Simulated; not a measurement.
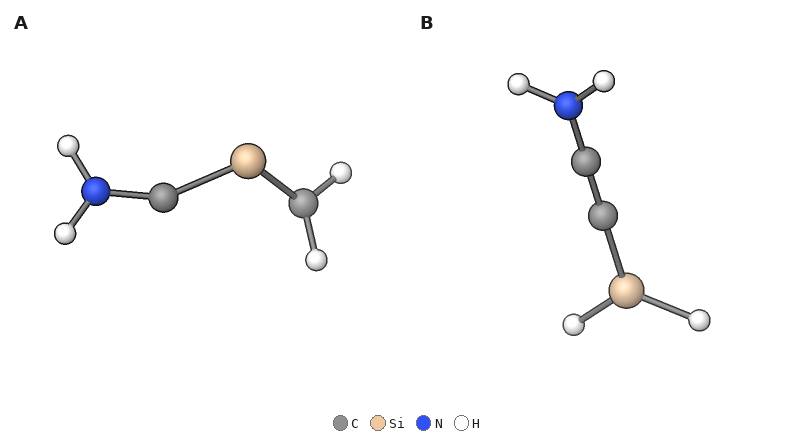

2 stationary structures of one formula. State: charge +1, singlet. Geometries: PBE0-D4/def2-TZVP. Electronic energies: RHF-CCSD(T) (frozen core)/def2-TZVPP, without zero-point energy. No frequency run is at hand to confirm each as a minimum. Each is one conformer, not always the lowest.

Question: Rank them by energy, lowest first.

Answer: B is lowest; A lies 155.6 kJ/mol above it (C1).

Of two timed runs behind this (CCSD(T)/def2-TZVPP; inputs of 8 atoms), the shorter took 47 s of wall time and the longer 52 s, on 2 threads of Intel Xeon Platinum 8259CL. The hosts were shared, and the program was a development build.
